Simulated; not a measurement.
# AlH7O3Si: the cost of one run

Method: RKS PBE0/def2-SVP.

## 1. The starting structure

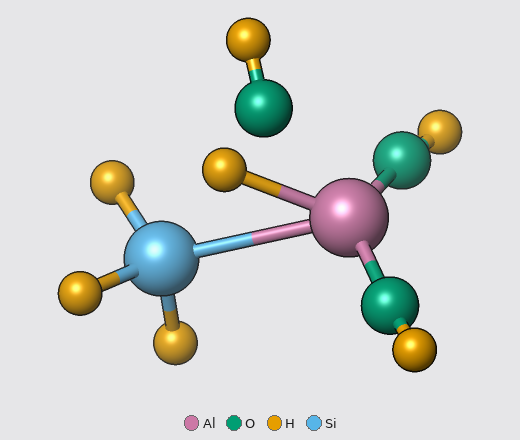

Start, viewed from a chosen angle; aluminium pink, oxygen teal, hydrogen amber, silicon blue.

Coordinates:

```xyz
12

Al    0.0862   -0.7796    0.7077
O     1.0306   -1.1188   -1.2283
O     1.2428   -0.6809    1.8694
O    -1.4003   -1.4895    0.7000
H     0.4684   -0.0203   -0.8947
Si   -0.3233    1.6268   -0.4690
H     0.6792   -1.4969   -2.0315
H     1.9640   -0.7053    2.4789
H    -2.2243   -1.9395    0.8044
H    -1.2775    1.6713   -1.5992
H    -1.0087    2.4120    0.5683
H     0.7629    2.5208   -0.9060
```

## 2. Pulling towards end A

Springs on the bonds that form and break draw the guess towards this end; the thresholds are loose.

input.yaml

```yaml
crystal:
  periodic: [false, false, false]
  atoms:
    - { symbol: Al, position_ang: [0.0862, -0.7796, 0.7077] }
    - { symbol: O, position_ang: [1.0306, -1.1188, -1.2283] }
    - { symbol: O, position_ang: [1.2428, -0.6809, 1.8694] }
    - { symbol: O, position_ang: [-1.4003, -1.4895, 0.7] }
    - { symbol: H, position_ang: [0.4684, -0.0203, -0.8947] }
    - { symbol: Si, position_ang: [-0.3233, 1.6268, -0.469] }
    - { symbol: H, position_ang: [0.6792, -1.4969, -2.0315] }
    - { symbol: H, position_ang: [1.964, -0.7053, 2.4789] }
    - { symbol: H, position_ang: [-2.2243, -1.9395, 0.8044] }
    - { symbol: H, position_ang: [-1.2775, 1.6713, -1.5992] }
    - { symbol: H, position_ang: [-1.0087, 2.412, 0.5683] }
    - { symbol: H, position_ang: [0.7629, 2.5208, -0.906] }
basis:
  gaussian: { orbitals: def2-SVP }
hamiltonian:
  xc: pbe0
relax:
  f_tol: 0.15
  max_steps: 25
  restrain:
    - { distance: [0, 5], at: 3.62, k: 30.0 }
    - { distance: [4, 1], at: 2.27, k: 30.0 }
    - { distance: [0, 1], at: 1.87, k: 30.0 }
    - { distance: [4, 5], at: 1.42, k: 30.0 }
```

The run is started by

```sh
dft run input.yaml --threads 2 --pin off --max-ram 3072MiB --backend cpu --events-out ev --progress --plain --runs-dir out
```

What time and memory should one allow on 2 threads of Arm Neoverse V2, shared host?

About 28 s, with a peak of 0.26 GiB.
